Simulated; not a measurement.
# Sr on Al(100): change of the work function

Aim: the work function of Al(100) at several coverages of Sr (hollow site), and the dipole that each adsorbate carries.

Program: an electronic-structure code. Level of theory: plane-wave DFT, r2SCAN, built-in PAW, in the first sound run; inputs show where later runs differ. Results are calculated unless marked as measured.

**1. Set-up**

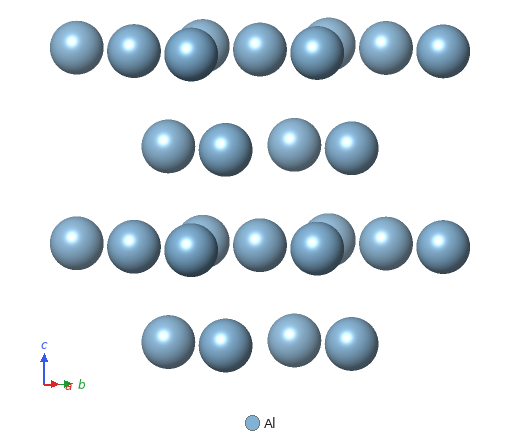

Start, viewed from the side, with the c axis up; aluminium light blue. 2×2×1 cells are drawn. Some periodic images of atoms are drawn too.

The cell holds 4 atoms: 4 Al. Its edges and angles: a = 2.864 Å, b = 2.864 Å, c = 24.075 Å, α = 90.0°, β = 90.0°, γ = 90.0°. Vacuum lies along c.

**2. The clean slab**

The bare slab comes first, as the zero from which every change is counted. The two lowest layers are held at bulk places and the upper ones relax. The dipole correction removes the false field that a one-sided slab makes across the periodic vacuum, so each face gets a flat vacuum level of its own.

The input, input.yaml:

```yaml
crystal:
  lattice:
    - [2.8637824638, 0.0, 0.0]
    - [0.0, 2.8637824638, 0.0]
    - [0.0, 0.0, 24.075]
  atoms:
    - { symbol: Al, position: [0.5, 0.5, 0.3738317757] }
    - { symbol: Al, position: [0.0, 0.0, 0.4579439252] }
    - { symbol: Al, position: [0.5, 0.5, 0.5420560748] }
    - { symbol: Al, position: [0.0, 0.0, 0.6261682243] }
kpoints:
  mp_grid: { grid: [10, 10, 1] }
hamiltonian:
  xc: r2scan
scf:
  occupations: { method: fermi_dirac, width: 0.1 }
  convergence: { dr2_threshold: 1.0e-08 }
efield:
  axis: 3
  dipole_correction: true
  ramp_position: 0.97
  ramp_width: 0.06
relax:
  f_tol: 0.02
  max_steps: 60
  constraints: [{ sites: [0, 1] }]
output:
  write_potential: true
  write_density: true
  volumetric_format: npy
```

Run with:

```console
$ dft run input.yaml --threads 4 --pin off --max-ram 12288MiB --backend cpu --events-out ev --progress --plain --runs-dir out
```

Numbers of over 12 decimals in the logs are rounded to 6 here.

The program printed:

```text
Engine: dft, aarch64-unknown-linux-gnu
Pseudopotentials: kind: paw
Pseudopotential: Al, paw, valence charge 3, recommended cutoff 500 eV (meta_gga), Al.paw
Functional definition: r2SCAN
  parameter k0 = 0.174
  parameter k1 = 0.065
  parameter a1 = 4.9479
  exchange = r2scan_x(k0 = k0, k1 = k1, a1 = a1)
  correlation = r2scan_c
Crystal: 4 atoms, lattice volume = 197.445 Å³
Basis set: ecut = 500 eV, 5031 PW (Γ), exchange–correlation on 96×96×720 points (64 copies of the dense FFT grid, shifted against one another)
Bands: 10, of which v1, the nominal top of the filled ones, is band 6 counted from 1 (5 counted from 0)
Symmetry: 8 space group operations
k-points: 21 of 100
Non-local potential: Al, projectors of the file, l = 0: 2, l = 1: 2, l = 2: 1
PAW form: soft (Blöchl's): semilocal exchange-correlation on the pseudo side does not see the compensation charge
PAW frozen core: Al, regenerated for the run's functional (the file was generated under x = pbe(κ = 0.804, μ = 0.219515), c = pbe(β = 0.066725))
PAW one-centre angular grid: Al, 302 points (default); XC on 160 Gauss nodes
Initial density: superposition of atomic densities (neutral atoms: chi_scale 0, normalization atom), corrected by the library's trained network
Initial wavefunctions: pseudopotential atomic-orbital guess
Functional: x = r2scan, c = r2scan; τ floored in thin density (d = 2e-4 eV/Å³)
SCF iter   1: F=—  HF=-2160.458666 eV  |F-HF|=—  |Δ(HF+E_count)|=         —  Δρ=2.35e-3  dr2=2.20e-2  dr2_τ=1.31e-2  ethr=1.77e-3  p=0.000 e·Å  D=6.02e-15 V/Å  ΔV_dip=-0.00 eV  dr2_dipole=1.29e-8  V_vac-E_F(+/−)=4.16/4.16 eV  ⟨swp⟩=7.8  Hψ=1853  notcnv=0
efield: sawtooth ramp at fractional position 0.9700 (set: `efield.ramp_position`, or a place that a band, a saddle search or an elastic batch's reference lends), width 0.0600; the density the first Hamiltonian is built on has a dipole p = 0.000 e·Å; the dipole correction subtracts the counter field D = 6.02e-15 V/Å, which shifts the + side's vacuum level by -0.00 eV against the − side's; the planar-averaged density in the ramp window peaks in size at 7.4e-6 e/Å³
preconditioner: auto → LDOS  [metal: Δε(μ)=0.109 eV  Ē_g=6.622 eV  σ=0.100 eV  W_gap=0.27  n_scr=12 (ndim 8)  ℏωp=9.2 eV  f_vac=0.539  D(μ)=1.98/eV (n_scr^D=10)  β→1.0]
SCF iter   2: F=—  HF=-2160.482586 eV  |F-HF|=—  |Δ(HF+E_count)|=   2.39e-2  Δρ=6.99e-4  dr2=8.81e-4  dr2_τ=5.09e-6  ethr=1.84e-4  p=0.000 e·Å  D=1.28e-6 V/Å  ΔV_dip=-0.00 eV  dr2_dipole=1.56e-8  V_vac-E_F(+/−)=4.40/4.40 eV  ⟨swp⟩=2.8  Hψ=589  notcnv=0
SCF iter   3: F=—  HF=-2160.483151 eV  |F-HF|=—  |Δ(HF+E_count)|=   5.65e-4  Δρ=1.26e-4  dr2=2.76e-5  dr2_τ=1.60e-7  ethr=7.34e-6  p=0.000 e·Å  D=1.98e-6 V/Å  ΔV_dip=-0.00 eV  dr2_dipole=3.67e-10  V_vac-E_F(+/−)=4.41/4.41 eV  ⟨swp⟩=2.6  Hψ=363  notcnv=0
SCF iter   4: F=—  HF=-2160.483207 eV  |F-HF|=—  |Δ(HF+E_count)|=   5.64e-5  Δρ=3.88e-5  dr2=5.67e-6  dr2_τ=1.73e-8  ethr=2.30e-7  p=0.000 e·Å  D=7.31e-7 V/Å  ΔV_dip=-0.00 eV  dr2_dipole=4.17e-11  V_vac-E_F(+/−)=4.41/4.41 eV  ⟨swp⟩=2.1  Hψ=358  notcnv=0
SCF iter   5: F=—  HF=-2160.483209 eV  |F-HF|=—  |Δ(HF+E_count)|=   2.01e-6  Δρ=1.30e-5  dr2=5.08e-7  dr2_τ=1.41e-9  ethr=4.73e-8  p=0.000 e·Å  D=2.07e-7 V/Å  ΔV_dip=-0.00 eV  dr2_dipole=5.18e-12  V_vac-E_F(+/−)=4.41/4.41 eV  ⟨swp⟩=2.4  Hψ=345  notcnv=0
SCF iter   6: F=—  HF=-2160.483210 eV  |F-HF|=—  |Δ(HF+E_count)|=   5.13e-7  Δρ=2.22e-6  dr2=1.17e-8  dr2_τ=3.74e-11  ethr=4.23e-9  p=0.000 e·Å  D=4.54e-8 V/Å  ΔV_dip=-0.00 eV  dr2_dipole=2.09e-16  V_vac-E_F(+/−)=4.41/4.41 eV  ⟨swp⟩=2.3  Hψ=362  notcnv=0
SCF iter   7: F=-2160.483210 eV  HF=-2160.483210 eV  |F-HF|=4.73e-10  |Δ(HF+E_count)|=   1.98e-8  Δρ=3.96e-7  dr2=3.25e-10  dr2_τ=1.09e-12  ethr=8.33e-11  p=0.000 e·Å  D=1.52e-8 V/Å  ΔV_dip=-0.00 eV  dr2_dipole=1.66e-14  V_vac-E_F(+/−)=4.41/4.41 eV  ⟨swp⟩=9.3  Hψ=1406  notcnv=0
SCF 1 converged in 7 iterations: F = -2160.483210 eV  dr2 = 3.25e-10
  greatest PAW one-centre occupation: 0.469 electrons in one spin orbital (limit 2), on the Al atom at site 3 (counted from 0), in its partial waves of l = 0
relax step   1: F+E_penalty+E_count = -2160.48320969 eV  Δ(F+E_penalty+E_count) = +0.000e0 eV  max|allowed force component| = 1.488e-1 eV/Å  Δτ_max = 0.0000 Å  (7 SCF iters, accepted)
Initial density: handed on by an earlier stage of this run
Initial wavefunctions: those handed on with the density
iter 1 solved again at ethr=1.53e-4 eV; its pass at ethr=3.10e-3 eV (dr2=1.84e-2 eV) is discarded
SCF iter   1: F=—  HF=-2160.485002 eV  |F-HF|=—  |Δ(HF+E_count)|=         —  Δρ=1.19e-3  dr2=1.82e-2  dr2_τ=3.29e-4  ethr=1.53e-4  p=0.000 e·Å  D=1.07e-8 V/Å  ΔV_dip=-0.00 eV  dr2_dipole=2.21e-3  V_vac-E_F(+/−)=4.41/4.41 eV  ⟨swp⟩=2.4  Hψ=1469  notcnv=0
efield: sawtooth ramp at fractional position 0.9700 (set: `efield.ramp_position`, or a place that a band, a saddle search or an elastic batch's reference lends), width 0.0600; the density the first Hamiltonian is built on has a dipole p = 0.000 e·Å; the dipole correction subtracts the counter field D = 1.07e-8 V/Å, which shifts the + side's vacuum level by -0.00 eV against the − side's; the planar-averaged density in the ramp window peaks in size at 1.2e-7 e/Å³
preconditioner: auto → LDOS  [metal: Δε(μ)=0.085 eV  Ē_g=6.597 eV  σ=0.100 eV  W_gap=0.21  n_scr=12 (ndim 8)  ℏωp=9.2 eV  f_vac=0.533  D(μ)=2.04/eV (n_scr^D=10)  β→1.0]
SCF iter   2: F=—  HF=-2160.485952 eV  |F-HF|=—  |Δ(HF+E_count)|=   9.50e-4  Δρ=3.39e-4  dr2=3.81e-3  dr2_τ=2.25e-6  ethr=1.52e-4  p=0.001 e·Å  D=5.59e-4 V/Å  ΔV_dip=-0.01 eV  dr2_dipole=1.14e-3  V_vac-E_F(+/−)=4.39/4.41 eV  ⟨swp⟩=2.8  Hψ=322  notcnv=0
SCF iter   3: F=—  HF=-2160.485765 eV  |F-HF|=—  |Δ(HF+E_count)|=   1.87e-4  Δρ=1.09e-4  dr2=6.41e-5  dr2_τ=4.24e-7  ethr=3.18e-5  p=-0.000 e·Å  D=-2.84e-4 V/Å  ΔV_dip=0.01 eV  dr2_dipole=1.20e-6  V_vac-E_F(+/−)=4.41/4.40 eV  ⟨swp⟩=1.7  Hψ=251  notcnv=0
SCF iter   4: F=—  HF=-2160.485786 eV  |F-HF|=—  |Δ(HF+E_count)|=   2.15e-5  Δρ=2.91e-5  dr2=9.04e-6  dr2_τ=2.50e-8  ethr=5.35e-7  p=-0.000 e·Å  D=-1.05e-4 V/Å  ΔV_dip=0.00 eV  dr2_dipole=5.68e-11  V_vac-E_F(+/−)=4.40/4.40 eV  ⟨swp⟩=2.3  Hψ=385  notcnv=0
SCF iter   5: F=—  HF=-2160.485786 eV  |F-HF|=—  |Δ(HF+E_count)|=   4.60e-8  Δρ=8.37e-6  dr2=1.01e-6  dr2_τ=6.93e-10  ethr=7.54e-8  p=-0.000 e·Å  D=-4.12e-5 V/Å  ΔV_dip=0.00 eV  dr2_dipole=1.28e-7  V_vac-E_F(+/−)=4.40/4.40 eV  ⟨swp⟩=2.3  Hψ=318  notcnv=0
SCF iter   6: F=—  HF=-2160.485786 eV  |F-HF|=—  |Δ(HF+E_count)|=   7.39e-8  Δρ=1.58e-6  dr2=3.44e-8  dr2_τ=4.25e-11  ethr=8.42e-9  p=-0.000 e·Å  D=-1.53e-5 V/Å  ΔV_dip=0.00 eV  dr2_dipole=8.45e-9  V_vac-E_F(+/−)=4.40/4.40 eV  ⟨swp⟩=2.1  Hψ=325  notcnv=0
SCF iter   7: F=-2160.485786 eV  HF=-2160.485786 eV  |F-HF|=9.19e-11  |Δ(HF+E_count)|=   4.26e-9  Δρ=3.16e-7  dr2=6.50e-10  dr2_τ=1.60e-12  ethr=8.33e-11  p=-0.000 e·Å  D=-9.18e-6 V/Å  ΔV_dip=0.00 eV  dr2_dipole=1.84e-11  V_vac-E_F(+/−)=4.40/4.40 eV  ⟨swp⟩=9.5  Hψ=1409  notcnv=0
SCF 2 converged in 7 iterations: F = -2160.485786 eV  dr2 = 6.50e-10
  greatest PAW one-centre occupation: 0.469 electrons in one spin orbital (limit 2), on the Al atom at site 0 (counted from 0), in its partial waves of l = 0
relax step   2: F+E_penalty+E_count = -2160.48578626 eV  Δ(F+E_penalty+E_count) = -2.577e-3 eV  max|allowed force component| = 6.041e-2 eV/Å  Δτ_max = 0.0723 Å  (7 SCF iters, accepted)
SCF iter   1: F=—  HF=-2160.486610 eV  |F-HF|=—  |Δ(HF+E_count)|=         —  Δρ=4.72e-4  dr2=3.22e-3  dr2_τ=5.37e-5  ethr=2.56e-4  p=-0.000 e·Å  D=-9.18e-6 V/Å  ΔV_dip=0.00 eV  dr2_dipole=5.87e-4  V_vac-E_F(+/−)=4.40/4.40 eV  ⟨swp⟩=2.5  Hψ=769  notcnv=0
efield: sawtooth ramp at fractional position 0.9700 (set: `efield.ramp_position`, or a place that a band, a saddle search or an elastic batch's reference lends), width 0.0600; the density the first Hamiltonian is built on has a dipole p = -0.000 e·Å; the dipole correction subtracts the counter field D = -9.18e-6 V/Å, which shifts the + side's vacuum level by +0.00 eV against the − side's; the planar-averaged density in the ramp window peaks in size at 9.3e-8 e/Å³
preconditioner: auto → LDOS  [metal: Δε(μ)=0.096 eV  Ē_g=6.608 eV  σ=0.100 eV  W_gap=0.23  n_scr=12 (ndim 8)  ℏωp=9.2 eV  f_vac=0.536  D(μ)=2.02/eV (n_scr^D=10)  β→1.0]
SCF iter   2: F=—  HF=-2160.486846 eV  |F-HF|=—  |Δ(HF+E_count)|=   2.36e-4  Δρ=1.29e-4  dr2=3.48e-4  dr2_τ=3.11e-7  ethr=2.68e-5  p=0.000 e·Å  D=3.09e-4 V/Å  ΔV_dip=-0.01 eV  dr2_dipole=6.22e-5  V_vac-E_F(+/−)=4.40/4.40 eV  ⟨swp⟩=2.4  Hψ=493  notcnv=0
SCF iter   3: F=—  HF=-2160.486828 eV  |F-HF|=—  |Δ(HF+E_count)|=   1.85e-5  Δρ=2.97e-5  dr2=3.93e-6  dr2_τ=3.23e-8  ethr=2.90e-6  p=-0.000 e·Å  D=-1.50e-5 V/Å  ΔV_dip=0.00 eV  dr2_dipole=3.96e-7  V_vac-E_F(+/−)=4.40/4.40 eV  ⟨swp⟩=1.7  Hψ=252  notcnv=0
SCF iter   4: F=—  HF=-2160.486831 eV  |F-HF|=—  |Δ(HF+E_count)|=   2.96e-6  Δρ=9.37e-6  dr2=5.78e-7  dr2_τ=2.18e-9  ethr=3.28e-8  p=-0.000 e·Å  D=-2.30e-6 V/Å  ΔV_dip=0.00 eV  dr2_dipole=5.84e-9  V_vac-E_F(+/−)=4.40/4.40 eV  ⟨swp⟩=2.3  Hψ=387  notcnv=0
SCF iter   5: F=—  HF=-2160.486831 eV  |F-HF|=—  |Δ(HF+E_count)|=   1.10e-7  Δρ=2.40e-6  dr2=5.22e-8  dr2_τ=8.11e-11  ethr=4.81e-9  p=-0.000 e·Å  D=-1.44e-5 V/Å  ΔV_dip=0.00 eV  dr2_dipole=2.08e-9  V_vac-E_F(+/−)=4.40/4.40 eV  ⟨swp⟩=2.4  Hψ=324  notcnv=0
SCF iter   6: F=-2160.486831 eV  HF=-2160.486831 eV  |F-HF|=1.45e-9  |Δ(HF+E_count)|=   1.30e-8  Δρ=7.31e-7  dr2=2.60e-9  dr2_τ=1.12e-11  ethr=8.33e-11  p=-0.000 e·Å  D=-2.60e-5 V/Å  ΔV_dip=0.00 eV  dr2_dipole=3.23e-10  V_vac-E_F(+/−)=4.40/4.40 eV  ⟨swp⟩=9.6  Hψ=1436  notcnv=0
SCF 3 converged in 6 iterations: F = -2160.486831 eV  dr2 = 2.60e-9
relax step   3: F+E_penalty+E_count = -2160.48683107 eV  Δ(F+E_penalty+E_count) = -1.045e-3 eV  max|allowed force component| = 1.091e-2 eV/Å  Δτ_max = 0.0308 Å  (6 SCF iters, accepted)
NSCF: frozen V_eff on 21 k-points
the search or the solves at the SCF's close seem to have found levels that the self-consistency loop had missed (the run counts 1). By its estimate they hold under 1e-12 electrons; where the run keeps them, the occupations were computed again with them
iter 1 solved again at ethr=2.15e-11 eV; its pass at ethr=3.10e-3 eV (dr2=2.59e-9 eV) is discarded
SCF iter   1: F=—  HF=-2160.486831 eV  |F-HF|=—  |Δ(HF+E_count)|=         —  Δρ=7.31e-7  dr2=2.60e-9  dr2_τ=1.12e-11  ethr=2.15e-11  p=-0.000 e·Å  D=-2.60e-5 V/Å  ΔV_dip=0.00 eV  dr2_dipole=3.23e-10  V_vac-E_F(+/−)=4.40/4.40 eV  ⟨swp⟩=1.0  Hψ=1996  notcnv=0
efield: sawtooth ramp at fractional position 0.9700 (kept from the solve that this one continues, or follows in the run), width 0.0600; the density the first Hamiltonian is built on has a dipole p = -0.000 e·Å; the dipole correction subtracts the counter field D = -2.60e-5 V/Å, which shifts the + side's vacuum level by +0.00 eV against the − side's; the planar-averaged density in the ramp window peaks in size at 1.0e-7 e/Å³
preconditioner: auto → LDOS  [metal: Δε(μ)=0.096 eV  Ē_g=6.607 eV  σ=0.100 eV  W_gap=0.24  n_scr=12 (ndim 8)  ℏωp=9.2 eV  f_vac=0.535  D(μ)=2.01/eV (n_scr^D=10)  β→1.0]
SCF iter   2: F=-2160.486831 eV  HF=-2160.486831 eV  |F-HF|=1.51e-10  |Δ(HF+E_count)|=   2.92e-9  Δρ=2.78e-7  dr2=5.48e-10  dr2_τ=1.21e-12  ethr=2.15e-11  p=-0.000 e·Å  D=-2.74e-5 V/Å  ΔV_dip=0.00 eV  dr2_dipole=5.72e-12  V_vac-E_F(+/−)=4.40/4.40 eV  ⟨swp⟩=8.5  Hψ=1261  notcnv=0
SCF 4 converged in 2 iterations: F = -2160.486831 eV  dr2 = 5.48e-10
NSCF: frozen V_eff on 21 k-points
the band table was solved once a step of the walk had ended and its energy, with any forces and stress, was formed, with the checks that follow a solve (2141 applications of the Hamiltonian). They found nothing against the state; the energy, forces and stress were not computed again (output.eigenvalues in the input reference)
WARN: The output density's exchange-correlation potential varies sharply where the density is thin. Do not read a vacuum level from v_tot or v_xc, or from such a field of the output density. On a cell that repeats whose density bears no net charge and no dipole along the vacuum's axis use v_es (v_loc + v_h of the components); under efield.dipole_correction with no amplitude use v_es + v_field, which holds any externa [...]
SCF converged after 2 iterations
Free energy (F): -2160.486831 eV
Harris-Foulkes:  -2160.486831 eV  (|F-HF|=1.51e-10)
Internal energy: -2160.421653 eV  (E = F + TS)
E sigma→0 (E₀):  -2160.454242 eV
Entropy (-TS):   -0.065178 eV (-16.295 meV/atom)
Fermi energy:    -0.202598 eV
Dipole field:    D = -0.000024 V/Å  (p = -0.000026 e·Å, saw-weighted, corrected)
Work function:   Φ+ = 4.4049 eV   Φ− = 4.4043 eV
Levels:          The Fermi level and band energies are counted from a zero that moves with the ramp; work functions are not
--- Per-component energies (eV) ---
  E_band       = -54.145422
  E_kinetic    = 86.270632
  E_local      = -2739.636628  (includes V_loc(G=0)·N_el)
  E_nonlocal   = 38.923498
  E_hartree    = 1344.233772
  E_xc         = -143.299035
  E_vxc        = -119.709090  (∫ρ·V_xc dr)
  E_paw        = -1892.043983  (= ΣΔE_a)
  E_vpaw       = -13.292018  (= ΣTr[D̂ρ^β])
  E_aug_tail   = -0.000003  (compensation charges beyond the density's cutoff)
  E_vtau       = 4.830165  (kinetic-family band-sum trace: ∫τ·v_τ [+ j·A + Jᵃ·Aᵃ] dr)
  E_efield     = 0.000000  (sawtooth field / dipole correction)
  E_vefield    = 0.000006  (∫n·V_field dr)
  E_ewald      = 1145.370527
  E_core_change = -0.240432  (= ΣΔE_core)
  E_smearing   = -0.065178  (= −TS)
  E_closure    = -0.000000  (closes the sum)
  Σ components = -2160.486831   (vs F -2160.486831, Δ=0.00e0)
--- Forces (eV/Å), atoms counted from 1 ---
  atom   1  Al    -0.00000000     0.00000000     0.01151385
  atom   2  Al    -0.00000000     0.00000000    -0.02181031
  atom   3  Al     0.00000000     0.00000000     0.01090130
  atom   4  Al     0.00000000     0.00000000    -0.00060783
  max |Σ_I F_I| component: 2.99e-6 eV/Å
--- Band table (eV; the first three rows and the last of 21) ---
  k-point 0: bands = ["-11.4686", "-10.0337", "-7.7259", "-4.7525", "-2.3467", "1.3454", "3.5808", "4.4288", "4.5147", "5.7753"]
  k-point 1: bands = ["-11.2773", "-9.8438", "-7.5377", "-4.5652", "-2.1670", "1.5047", "3.2300", "3.7486", "4.4931", "4.6141"]
  k-point 2: bands = ["-10.7050", "-9.2756", "-6.9745", "-4.0068", "-1.6303", "0.2693", "1.6422", "2.1264", "3.9001", "4.3298"]
  k-point 20: bands = ["-2.8607", "-2.8607", "-1.5417", "-1.5417", "-1.3448", "-1.3409", "0.1724", "0.1764", "0.6552", "0.6552"]
--- Relaxed structure (3 steps of the walk, 3 accepted, 0 SCFs on fresh bases) ---
  F+E_penalty+E_count = -2160.48683107 eV   max|allowed force component| = 1.091e-2 eV/Å
  atoms:
    - { symbol: Al, position: [0.5, 0.5, 0.373832] }
    - { symbol: Al, position: [0.0, 0.0, 0.457944] }
    - { symbol: Al, position: [0.5, 0.5, 0.543889] }
    - { symbol: Al, position: [0, 0.0, 0.627865] }
```

It took 15 s on 4 threads of Arm Neoverse V1, shared host; peak memory 0.79 GiB.

The steps of the relaxation:

```csv
step,energy less that of the first step (eV),largest force component (eV/Å)
1,0.0000,0.1488
2,-0.0026,0.0604
3,-0.0036,0.0109
```

The run keeps the 8 symmetry operations that it works with, so distortions that break them were not tested.

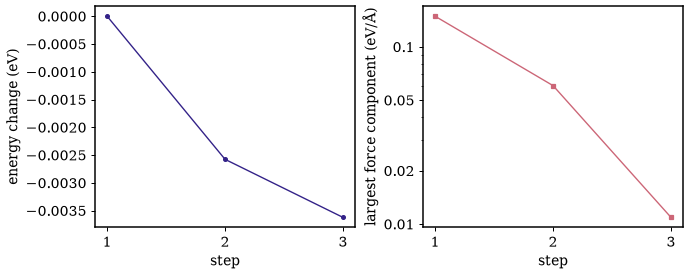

Energy and largest force along the relaxation.

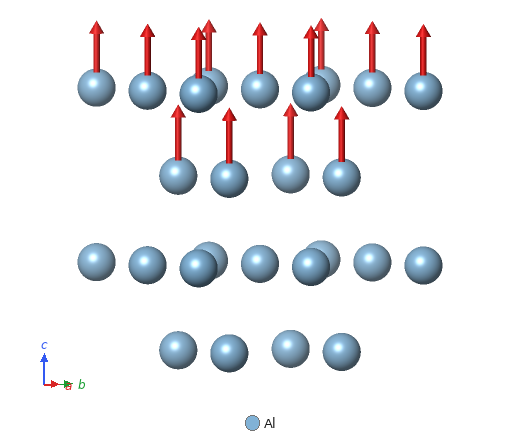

Displacements in the relaxation, exaggerated; the longest in the cell stands for 0.04 Å. 2×2×1 cells are drawn. Some periodic images of atoms are drawn too.

The atoms that moved most (Å):

```csv
atom,dx,dy,dz,length
Al3,0.000,0.000,0.044,0.044
Al4,0.000,0.000,0.041,0.041
```

Final coordinates:

```xyz
4
Lattice="2.8638 0.0000 0.0000 0.0000 2.8638 0.0000 0.0000 0.0000 24.0750" Properties=species:S:1:pos:R:3
Al    1.4319    1.4319    9.0000
Al    0.0000    0.0000   11.0250
Al    1.4319    1.4319   13.0941
Al    0.0000    0.0000   15.1159
```

This step gave:

| Property | Result |
| --- | --- |
| energy at zero smearing | -2160.4542 eV |
| work function, upper face | 4.405 eV |
| dipole along the normal | -2.64e-5 e·Å |

Running mean over 2.025 Å of the planar mean; the ramp of the sawtooth is left out. The electron's electrostatic potential energy less the Fermi level by z:

```csv
z (Å),electron's electrostatic potential energy less the Fermi level (eV)
3,4.40
4,4.40
5,4.40
6,4.34
7,3.60
8,-0.451
9,-4.13
10,-4.59
11,-4.65
12,-4.52
13,-4.64
14,-4.62
15,-4.28
16,-1.02
17,3.35
18,4.32
19,4.40
20,4.40
21,4.40
```

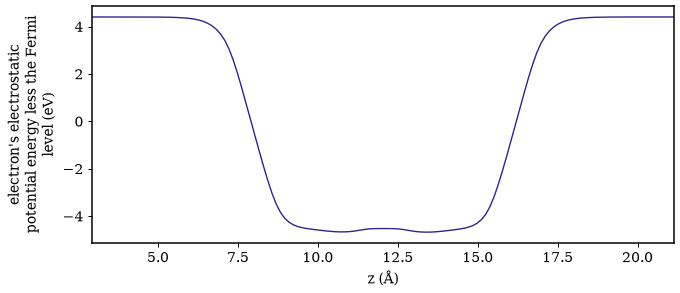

Electron's electrostatic potential energy less the Fermi level against z.

The relaxation took 3 steps and lowered the energy by 0.0036 eV; the largest force on the free atoms ends at 0.011 eV/Å.

The work function of the upper face is 4.40 eV.

[end of part 1 of 5]

[Logs are printed without paths, hosts, clocks, repeated set-up lines and the standing remarks that a program may print on its own settings, such as how far it seeks lower states.]

[Hosts, paths, dates, database ids (printed as entryN), source tags and the programs' standing remarks are cut or masked in the printed files.]

[Maps of the electrostatic potential energy from the program leave out the sawtooth potential of an applied field or a dipole correction, so their vacuum need not be flat; planar profiles and work functions include it.]
